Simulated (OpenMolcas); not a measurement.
# Single-point calculation of NHO$_{3}$ (part 1 of 2)

The run: single-point calculation of NHO$_{3}$ (peroxynitrous acid), multiplicity 3. Method and program: CASPT2/ANO-XS-VDZ, DKH2 (OpenMolcas 26.06).

The geometry is that of the parent species in another charge or spin state. The geometry comes from this level: PBE0-D4/def2-TZVP.

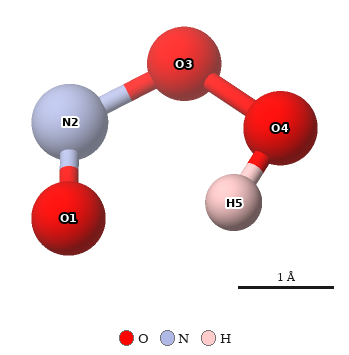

The structure (ball-and-stick view, seen at a tilt; atoms are numbered from 1 in the order of the input).

## The input
```
* HNO3 CASPT2
>>> EXPORT MOLCAS_PRINT=2

&GATEWAY
  Coord
  5
  angstrom
  O        0.136350      -0.835310       0.979060
  N       -0.871770      -0.628300       0.400790
  O       -0.775090       0.288530      -0.589000
  O        0.508600       0.826880      -0.747550
  H        1.001920       0.348200      -0.043280
  Basis=ANO-XS-VDZ
  Group=NoSym

&SEWARD
  Relativistic=R02E00

&RASSCF
  FileOrb=$CurrDir/step2.RasOrb
  Spin=3
  Nactel=6 0 0
  Inactive=13
  Ras2=4
  OrbListing=Nothing
  OrbAppear=Compact

&CASPT2
  IPEA=0
  Sig2=0.3
```

Hardware: 1 thread of Arm Neoverse V2, 24 GiB of memory available, shared host.

Command:
```bash
export MOLCAS_MEM=1860
pymolcas step4.input > step4.log
```

## What the program printed
```
--- Start Module: gateway ---

                                              &GATEWAY

                       available to each process: 1.9 GB of memory, 1 thread

++    Symmetry information:
      ---------------------

                    Character Table for C1

                             E
                    a        1  x, y, xy, Rz, z, xz, Ry, yz, Rx, I
--

++    Basis set information:
      ----------------------

      Basis set label: O.ANO-XS...3S2P.

      Electronic valence basis set:
      ------------------
      Associated Effective Charge   8.000000 au
      Associated Actual Charge      8.000000 au
      Nuclear Model: Finite nucleus - Gaussian distribution
        Gaussian exponent, Xi/bohr**(-2):  5.86314E+08

      Shell  nPrim  nBasis  Cartesian Spherical Contaminant
         s       8       3        X
         p       4       2        X

      Basis set label: N.ANO-XS...3S2P.

      Electronic valence basis set:
      ------------------
      Associated Effective Charge   7.000000 au
      Associated Actual Charge      7.000000 au
      Nuclear Model: Finite nucleus - Gaussian distribution
        Gaussian exponent, Xi/bohr**(-2):  6.28656E+08

      Shell  nPrim  nBasis  Cartesian Spherical Contaminant
         s       8       3        X
         p       4       2        X

      Basis set label: O.ANO-XS...3S2P.

      Electronic valence basis set:
      ------------------
      Associated Effective Charge   8.000000 au
      Associated Actual Charge      8.000000 au
      Nuclear Model: Finite nucleus - Gaussian distribution
        Gaussian exponent, Xi/bohr**(-2):  5.86314E+08

      Shell  nPrim  nBasis  Cartesian Spherical Contaminant
         s       8       3        X
         p       4       2        X

      Basis set label: H.ANO-XS...2S.

      Electronic valence basis set:
      ------------------
      Associated Effective Charge   1.000000 au
      Associated Actual Charge      1.000000 au
      Nuclear Model: Finite nucleus - Gaussian distribution
        Gaussian exponent, Xi/bohr**(-2):  2.12482E+09

      Shell  nPrim  nBasis  Cartesian Spherical Contaminant
         s       4       2        X
--

++    Molecular structure info:
      -------------------------

                    ************************************************
                    **** Cartesian Coordinates / bohr, angstrom ****
                    ************************************************

     Center  Label                x              y              z                     x              y              z
        1      O1               0.257664      -1.578507       1.850155              0.136350      -0.835310       0.979060
        2      N2              -1.647407      -1.187315       0.757383             -0.871770      -0.628300       0.400790
        3      O3              -1.464708       0.545243      -1.113049             -0.775090       0.288530      -0.589000
        4      O4               0.961115       1.562577      -1.412665              0.508600       0.826880      -0.747550
        5      H5               1.893354       0.658003      -0.081787              1.001920       0.348200      -0.043280

                    ***************************************
                    *    InterNuclear Distances / bohr    *
                    ***************************************

               1 O1            2 N2            3 O3            4 O4            5 H5
    1 O1       0.000000
    2 N2       2.230802        0.000000
    3 O3       4.032054        2.556101        0.000000
    4 O4       4.583366        4.367539        2.647518        0.000000
    5 H5       3.377849        4.079999        3.514655        1.859720        0.000000

                    *******************************************
                    *    InterNuclear Distances / angstrom    *
                    *******************************************

               1 O1            2 N2            3 O3            4 O4            5 H5
    1 O1       0.000000
    2 N2       1.180489        0.000000
    3 O3       2.133671        1.352630        0.000000
    4 O4       2.425413        2.311202        1.401006        0.000000
    5 H5       1.787480        2.159043        1.859875        0.984122        0.000000

                    **************************************
                    *    Valence Bond Angles / degree    *
                    **************************************
                          Atom centers                 Phi
                      1 O1       2 N2       3 O3       114.60
                      2 N2       3 O3       4 O4       114.13
                      3 O3       4 O4       5 H5       101.04

           ***************************************************************
           *              Valence Dihedral Angles / degree               *
           ***************************************************************
                    Atom centers                       Phi1     Phi2     Theta
           1 O1       2 N2       3 O3       4 O4        114.60   114.13    -0.00
           2 N2       3 O3       4 O4       5 H5        114.13   101.04    -0.01
--

            Nuclear Potential Energy            124.50520633 au

--- Stop Module: gateway /rc=_RC_ALL_IS_WELL_ ---

--- Start Module: seward ---

                                              &SEWARD

                       available to each process: 1.9 GB of memory, 1 thread

               SEWARD will generate:
                  Multipole Moment integrals up to order  2
                  Kinetic Energy integrals
                  Nuclear Attraction integrals (finite nuclei - Gaussian type)
                  One-Electron Hamiltonian integrals
                  Velocity integrals
                  Relativistic Douglas-Kroll-Hess integrals:
                    - Parametrization         : EXP
                    - DKH order of Hamiltonian: 2
                    - DKH order of Properties : 0
                         - multipole moment operators
                         - electric potential operators
                         - contact operators
                  Orbital angular momentum around ( -0.3983  -0.1190  -0.0045 )
                  Velocity quadrupole around ( -0.3983  -0.1190  -0.0045 )
                  Two-Electron Repulsion integrals

                   Integrals are discarded if absolute value <: 1.00E-14
                   Integral cutoff threshold is set to       <: 1.00E-16

            Nuclear Potential Energy            124.50520633 au

      Basis set specifications :
      Symmetry species         a
      Basis functions           38

--- Stop Module: seward /rc=_RC_ALL_IS_WELL_ ---

--- Start Module: rasscf ---

                                              &RASSCF

                       available to each process: 1.9 GB of memory, 1 thread

      Header of the ONEINT file:
      --------------------------

      OrdInt status: non-squared

      Cartesian coordinates in angstrom:
      -----------------------------------------------------
      No.  Label        X            Y            Z
      -----------------------------------------------------
       1   O1         0.13635000  -0.83531000   0.97906000
       2   N2        -0.87177000  -0.62830000   0.40079000
       3   O3        -0.77509000   0.28853000  -0.58900000
       4   O4         0.50860000   0.82688000  -0.74755000
       5   H5         1.00192000   0.34820000  -0.04328000
      -----------------------------------------------------
      Nuclear repulsion energy =  124.50520633

++    Wave function specifications:
      -----------------------------

      Number of closed shell electrons          26
      Number of electrons in active shells       6
      Max number of holes in RAS1 space          0
      Max nr of electrons in RAS3 space          0
      Number of inactive orbitals               13
      Number of active orbitals                  4
      Number of secondary orbitals              21
      Spin quantum number                      1.0
      State symmetry                             1
--

++    Orbital specifications:
      -----------------------

      Symmetry species                           1
                                                 a
      Frozen orbitals                            0
      Inactive orbitals                         13
      Active orbitals                            4
      RAS1 orbitals                              0
      RAS2 orbitals                              4
      RAS3 orbitals                              0
      Secondary orbitals                        21
      Deleted orbitals                           0
      Number of basis functions                 38
--

++    CI expansion specifications:
      ----------------------------

      Number of CSFs                             6
      Number of determinants                     6
      Number of root(s) required                 1
      Root chosen for geometry opt.              1
      CI root used                               1

      highest root included in the CI            1
      max. size of the explicit Hamiltonian      6
--

++    Optimization specifications:
      ----------------------------

      RASSCF algorithm: Conventional
      Maximum number of macro iterations       200
      Maximum number of SX iterations          100
      Threshold for RASSCF energy            1.000E-08
      Threshold for max MO rotation          1.000E-01
      Threshold for max BLB element          1.000E-04
      Level shift parameter                  5.000E-01
      Make Quasi-Newton update
--

      The MO-coefficients are taken from the file:
      step2.RasOrb
      Title: RASSCF average (pseudo-natural) orbitals

      Total molecular charge    0.00

      ************************************************************************************************************************
      *                                            Wave function control section                                             *
      ************************************************************************************************************************

                                         RASSCF iterations: Energy and convergence statistics
                                         ----------------------------------------------------

          iter iter root      energy       change     param      element    value   shift minimum  type update hh:mm:ss
 Nr of preliminary CI iterations:   1
 ###############################################################################
 ###    WARNING: Problems in orbital optimization.                           ###
 ###############################################################################
  Warning: In symmetry  1, orbital p=  15 has diagonal density matrix element D(p,p) close to two. (2 - D(p,p))=  1.177725E-11
        1   1    5    1  -279.25137166    0.00E+00   1.09E-01*  17  27 1  1.17E-01*  0.32   0.00    SX    NO    0:00:00
 ###############################################################################
 ###    WARNING: Problems in orbital optimization.                           ###
 ###############################################################################
  Warning: In symmetry  1, orbital p=  15 has diagonal density matrix element D(p,p) close to two. (2 - D(p,p))=  2.847367E-11
        2   1    6    1  -279.28197347   -3.06E-02*  3.84E-02   17  27 1  3.03E-02*  0.31   0.00    SX    NO    0:00:00
 ###############################################################################
 ###    WARNING: Problems in orbital optimization.                           ###
 ###############################################################################
  Warning: In symmetry  1, orbital p=  15 has diagonal density matrix element D(p,p) close to two. (2 - D(p,p))=  1.824230E-10
        3   1    8    1  -279.28333592   -1.36E-03*  1.09E-02    8  20 1  3.33E-02*  0.28   0.00    SX    NO    0:00:00
 ###############################################################################
 ###    WARNING: Problems in orbital optimization.                           ###
 ###############################################################################
  Warning: In symmetry  1, orbital p=  15 has diagonal density matrix element D(p,p) close to two. (2 - D(p,p))=  9.372745E-10
        4   1    6    1  -279.28694508   -3.61E-03*  1.18E-02   16  23 1  1.20E-02*  0.28   0.00    SX    NO    0:00:00
 ###############################################################################
 ###    WARNING: Problems in orbital optimization.                           ###
 ###############################################################################
  Warning: In symmetry  1, orbital p=  15 has diagonal density matrix element D(p,p) close to two. (2 - D(p,p))=  2.108467E-09
        5   1    9    1  -279.28669863    2.46E-04*  6.48E-03    8  20 1  2.84E-02*  0.26   0.29    SX   YES    0:00:00
 ###############################################################################
 ###    WARNING: Problems in orbital optimization.                           ###
 ###############################################################################
  Warning: In symmetry  1, orbital p=  15 has diagonal density matrix element D(p,p) close to two. (2 - D(p,p))=  4.504052E-09
        6   1    6    1  -279.28889310   -2.19E-03*  1.31E-02   16  23 1  9.94E-03*  0.26   1.08    QN   YES    0:00:00
 ###############################################################################
 ###    WARNING: Problems in orbital optimization.                           ###
 ###############################################################################
  Warning: In symmetry  1, orbital p=  15 has diagonal density matrix element D(p,p) close to two. (2 - D(p,p))=  1.769114E-08
        7   1   22    1  -279.29139980   -2.51E-03*  1.63E-02   14  23 1  1.58E-02*  0.25   1.06    QN   YES    0:00:00
 ###############################################################################
 ###    WARNING: Problems in orbital optimization.                           ###
 ###############################################################################
  Warning: In symmetry  1, orbital p=  15 has diagonal density matrix element D(p,p) close to two. (2 - D(p,p))=  4.998510E-08
        8   1   22    1  -279.29527910   -3.88E-03*  5.03E-03   14  23 1  2.04E-02*  0.25   0.99    QN   YES    0:00:00
 ###############################################################################
 ###    WARNING: Problems in orbital optimization.                           ###
 ###############################################################################
  Warning: In symmetry  1, orbital p=  15 has diagonal density matrix element D(p,p) close to two. (2 - D(p,p))=  6.688721E-08
        9   1   23    1  -279.29579950   -5.20E-04*  2.21E-01*   8  20 1  3.27E-02*  0.26   1.46    QN   YES    0:00:00
       10   1   25    1  -279.11288509    1.83E-01*  5.44E-01*   1  19 1 -3.10E-01*  0.28   1.46    QN   YES    0:00:00
       11   1   26    1  -279.27305856   -1.60E-01*  4.13E-02   14  23 1 -8.45E-02*  0.29   0.00    SX    NO    0:00:00
```

Cost: the OpenMolcas run behind this (5 atoms in its input) took 4.5 s of wall time on one thread of Arm Neoverse V2. The machine was shared with other jobs.
